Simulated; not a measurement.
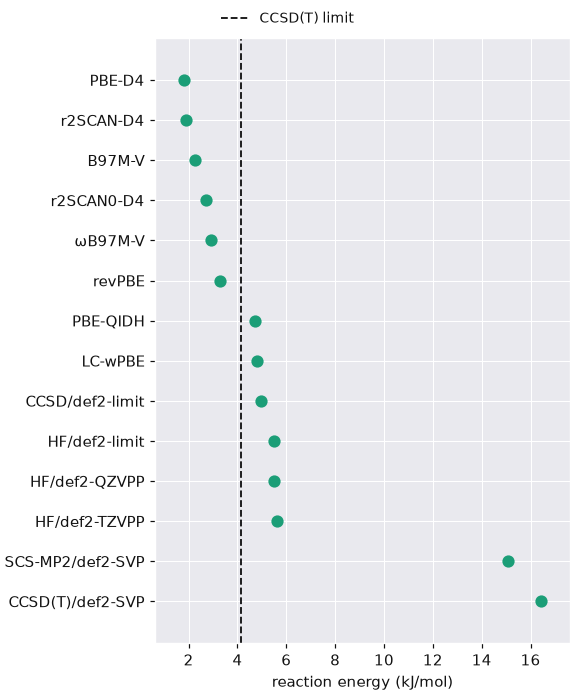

Electronic reaction energy of C₂H₉AlSi₂ (CC[SiH]1[AlH][SiH2]1) + SiNH₄SCl (N[SiH](S)Cl) → CH₆ClNSSi (CS[SiH](N)Cl) + CH₇AlSi₂ (C[SiH]1[AlH][SiH2]1) (SMILES in brackets) at several levels (functionals in def2-TZVPP unless a basis is named), isolated molecules at PBE0-D4 triple-zeta geometries, minima by their frequencies, no zero-point or thermal terms. The line is frozen-core CCSD(T) at the basis limit (MP2 extrapolated from triple and quadruple zeta, plus CCSD(T) less MP2 in a smaller set). PBE-QIDH holds a correlation term that converges slowly with the basis, so part of the distance to the limit is basis error. No dispersion term is added to revPBE, PBE-QIDH and LC-wPBE. The distance of SCS-MP2/def2-SVP and CCSD(T)/def2-SVP to the limit includes basis error.

### What do zero-point energy and temperature add?

Zero-point change 1.3 kJ/mol; at 298.15 K and 1 bar the CCSD(T) limit plus thermal terms gives an enthalpy of reaction of 6.6 and a free energy of 4.3 kJ/mol (harmonic PBE0-D4 modes, ideal gas).

### What range do the values span, the line included?

From 1.8 kJ/mol (PBE-D4) to 16.4 kJ/mol (CCSD(T)/def2-SVP).

Note: one conformer of each flexible molecule.
